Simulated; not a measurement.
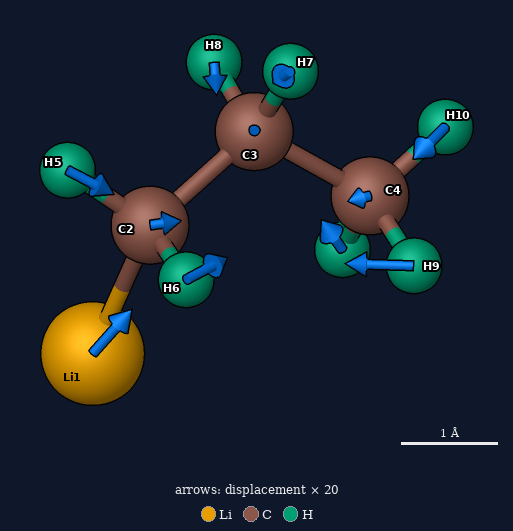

This is a relaxation of C$_{3}$H$_{7}$Li. The starting structure is drawn; blue arrows show the displacements, magnified 20 times. The two geometries are superimposed by the best rigid fit.

A ball-and-stick model, seen at a tilt.



All numbers below come from RKS PBE0-D4/def2-TZVP.

Input
```yaml
crystal:
  periodic: [false, false, false]
  atoms:
    - {symbol: Li, position_ang: [-2.859029, 0.082027, 0.104081]}
    - {symbol: C, position_ang: [-1.073323, 1.011390, 0.135268]}
    - {symbol: C, position_ang: [0.130698, 0.185397, -0.351050]}
    - {symbol: C, position_ang: [0.245050, -1.194334, 0.306846]}
    - {symbol: H, position_ang: [-1.109300, 1.974116, -0.429431]}
    - {symbol: H, position_ang: [-0.884357, 1.327289, 1.193328]}
    - {symbol: H, position_ang: [1.106640, 0.710345, -0.185331]}
    - {symbol: H, position_ang: [0.073146, 0.041055, -1.455268]}
    - {symbol: H, position_ang: [0.313190, -1.105571, 1.413260]}
    - {symbol: H, position_ang: [1.135674, -1.764708, -0.035052]}
    - {symbol: H, position_ang: [-0.652229, -1.821746, 0.089861]}
basis:
  gaussian: {orbitals: def2-TZVP}
hamiltonian: {xc: pbe0, dispersion: d4}
relax: {f_tol: 0.005, max_steps: 200}
```

Launched with:
```bash
dft run in.yaml --threads 2 --pin off --events-out ev --progress --plain --max-ram 4352MiB
```

What happened in the run?

Answer. The energy falls by 0.94 kcal/mol in 4 geometry steps. The largest force component goes from 0.54 to 0.0032 eV/Å. The atom that moves furthest after the best rigid fit is H9 (0.037 Å). Largest moves by element: H 0.037 Å, Li 0.034 Å, C 0.017 Å. Near-neighbour distances that change, for instance: Li1–C2 2.013 → 1.989 Å, C4–H10 1.111 → 1.095 Å, C2–H5 1.117 → 1.100 Å, C3–C4 1.533 → 1.521 Å.

The PBE0-D4/def2-TZVP run behind this (11 atoms in its input) took 13 s of wall time on 2 threads of AMD EPYC 7B13. The host was shared, so the time is rough. The program was a development build.
